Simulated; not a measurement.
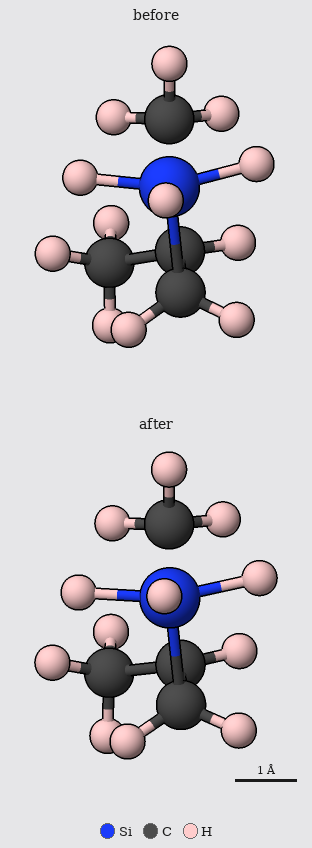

The structure of C₄H₁₂Si before (top) and after (bottom) a saddle-point search, at one scale.

A ball-and-stick model, seen from a free direction.

All numbers below come from an electronic-structure code, RKS PBE0-D4/def2-SVP.

Input
```yaml
crystal:
  periodic: [false, false, false]
  atoms:
    - {symbol: Si, position_ang: [-0.324100, -0.992700, 1.238400]}
    - {symbol: C, position_ang: [0.743400, 0.920100, 1.104700]}
    - {symbol: H, position_ang: [1.042800, -1.503400, 1.516400]}
    - {symbol: H, position_ang: [-1.029700, -2.153000, 1.886700]}
    - {symbol: H, position_ang: [-1.497900, -0.082400, 1.296300]}
    - {symbol: C, position_ang: [-0.328600, -1.308200, -0.681400]}
    - {symbol: C, position_ang: [0.354300, -0.066600, -0.820500]}
    - {symbol: C, position_ang: [-0.356600, 1.071900, -1.465200]}
    - {symbol: H, position_ang: [0.768800, 0.921900, 2.195700]}
    - {symbol: H, position_ang: [0.182800, 1.802400, 0.822700]}
    - {symbol: H, position_ang: [1.778000, 1.020800, 0.794700]}
    - {symbol: H, position_ang: [-1.338800, -1.346900, -1.052200]}
    - {symbol: H, position_ang: [0.226700, -2.203500, -0.898300]}
    - {symbol: H, position_ang: [1.419500, -0.118900, -0.988100]}
    - {symbol: H, position_ang: [0.201600, 2.003300, -1.408200]}
    - {symbol: H, position_ang: [-0.500800, 0.828000, -2.520300]}
    - {symbol: H, position_ang: [-1.341400, 1.207100, -1.021500]}
basis:
  gaussian: {orbitals: def2-SVP}
hamiltonian: {xc: pbe0, dispersion: d4}
saddle:
  max_steps: 4
  mode_guess:
    - [-0.1870, -0.3388, 0.0258]
    - [0.0551, 0.0521, -0.3683]
    - [-0.0898, 0.1194, 0.1616]
    - [-0.1380, -0.2738, -0.0013]
    - [0.1317, -0.0029, 0.1954]
    - [-0.0155, 0.0130, 0.2010]
    - [0.0691, 0.1934, 0.3946]
    - [0.0166, 0.0171, 0.0368]
    - [-0.0925, -0.1907, -0.3661]
    - [0.0608, 0.1174, -0.1023]
    - [0.0921, 0.1145, -0.0868]
    - [0.0593, 0.0593, -0.0229]
    - [0.0040, 0.0818, -0.0455]
    - [0.0000, 0.0185, -0.0272]
    - [-0.0242, 0.0457, -0.0271]
    - [0.0605, -0.0689, 0.0471]
    - [-0.0023, 0.0428, -0.0147]
```

Run as
```bash
dft run in.yaml --threads 8 --pin off --events-out ev --progress --plain --max-ram 19148MiB
```

### Describe what moved and what it gained.

The relaxation stopped without meeting its thresholds, so the last structure isn't shown to be converged. The input was poor on purpose: too few steps. Over 3 geometry steps the energy falls by 6.59 kJ/mol. Largest force component: 1 eV/Å at the start, 0.28 eV/Å at the end. H4 moves most after the best rigid fit: 0.22 Å. Largest moves by element: H 0.22 Å, C 0.08 Å, Si 0.05 Å. Among the contacts that change: C2–C7 2.198 → 2.340 Å, Si1–H3 1.485 → 1.519 Å, Si1–H4 1.505 → 1.528 Å, C2–H9 1.091 → 1.113 Å. Bond angles that change, for instance: H4–Si1–C6 107.4° → 115.8°, H3–Si1–C6 97.5° → 94.5°, H12–C6–H13 112.6° → 114.6°. Cost: 14 s on 8 threads of Arm Neoverse V1 (shared host).
